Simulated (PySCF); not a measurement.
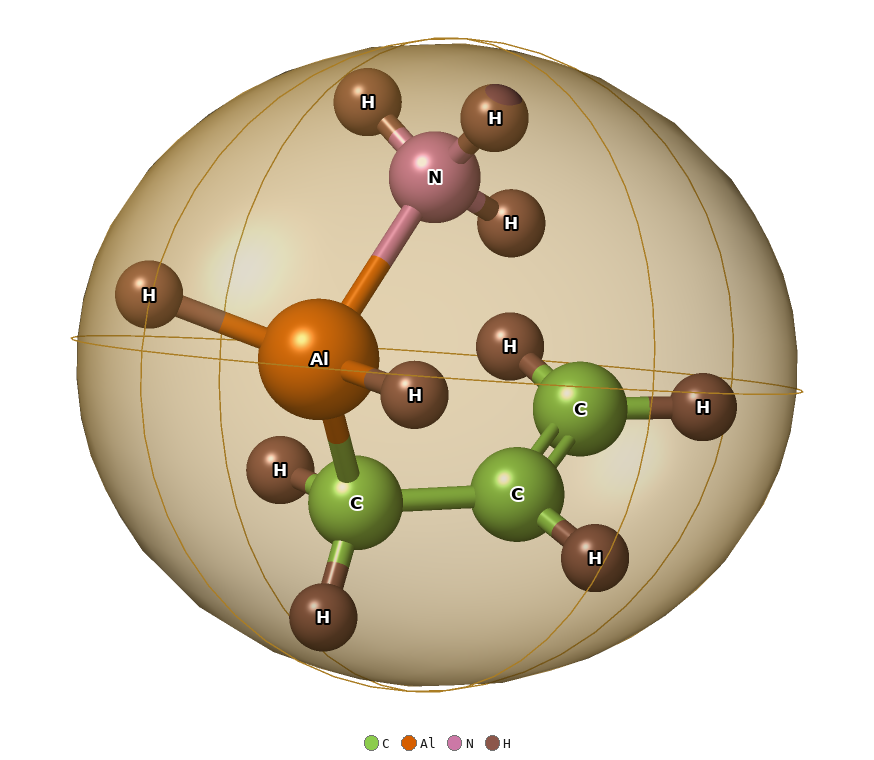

The ellipsoid shows the static dipole polarisability: its half-axes are proportional to the principal values. The computed structure is the end point of a PBE0-D3(BJ)/def2-SVP optimisation. No frequency run is at hand to confirm it as a minimum. Level of theory: LDA/def2-SVPD (PySCF 2.14.0).

### Give the principal values, the mean and the anisotropy.

Principal values 75.3, 81.7, 106.1 bohr³; mean 87.7 bohr³ (13.00 Å³); anisotropy 28.1 bohr³, so the longest axis is 1.41 times the shortest.

Time and hardware: the TDDFT LDA/def2-SVPD run behind this (15 atoms in its input) took 1.8 min on one thread of Arm Neoverse V1, with a peak memory of 0.56 GiB. The host was shared, so the time is rough.
